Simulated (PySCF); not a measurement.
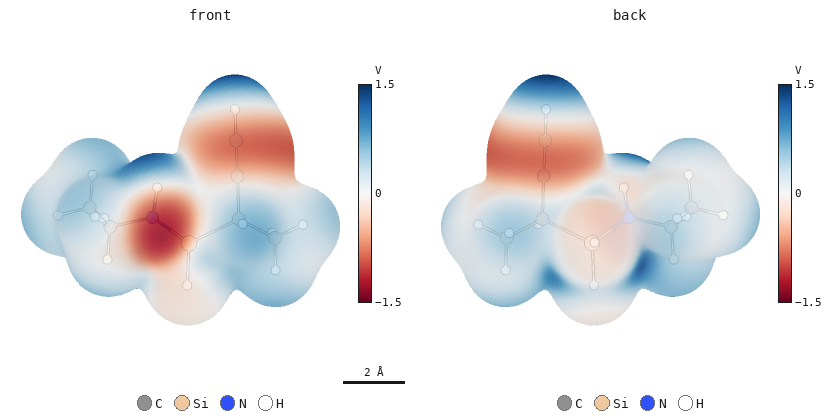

C6H13NSi. The molecular electrostatic potential painted on the density surface at 0.002 e/bohr³, seen from the front and from behind; red is negative and blue positive.

Geometry: GFN2-xTB.

The calculation used PySCF 2.14.0, PBE0/pcSseg-1, SCF density, gas phase, non-relativistic.

```xyz
21

C    -1.6405    1.3319    2.2528
C    -1.7242    1.0153    1.1004
C    -1.8072    0.6062   -0.2810
C    -3.0739   -0.2115   -0.5204
Si   -0.2450   -0.3825   -0.7692
N     1.0637    0.6511   -0.3751
C     2.4418    0.2997   -0.6155
C     3.0419   -0.5753    0.4820
H    -1.5804    1.6218    3.2593
H    -1.8579    1.5138   -0.8922
H    -3.9642    0.3656   -0.2712
H    -3.0697   -1.1107    0.0918
H    -3.1355   -0.5097   -1.5647
H    -0.2050   -0.5892   -2.2214
H    -0.2891   -1.6983   -0.1050
H     0.9639    1.2291    0.4478
H     3.0314    1.2185   -0.7112
H     2.4812   -0.2320   -1.5676
H     2.4842   -1.5048    0.5591
H     4.0812   -0.8033    0.2599
H     2.9945   -0.0638    1.4410
```

Question: Which sites attract a positive test charge, and which a negative one?

Answer: A positive charge is drawn to the negative regions and a negative charge to the positive ones. The most negative region (about −1.2 V) lies over N6, the most positive (about +1.4 V) over H9. N6 is a likely acceptor of a hydrogen bond.

The PBE0/pcSseg-1 NMR shielding run behind this (21 atoms in its input) needed 84 s (wall time) on one thread of Arm Neoverse N1, with a peak memory of 1 GiB. The host was shared, so the time is rough.
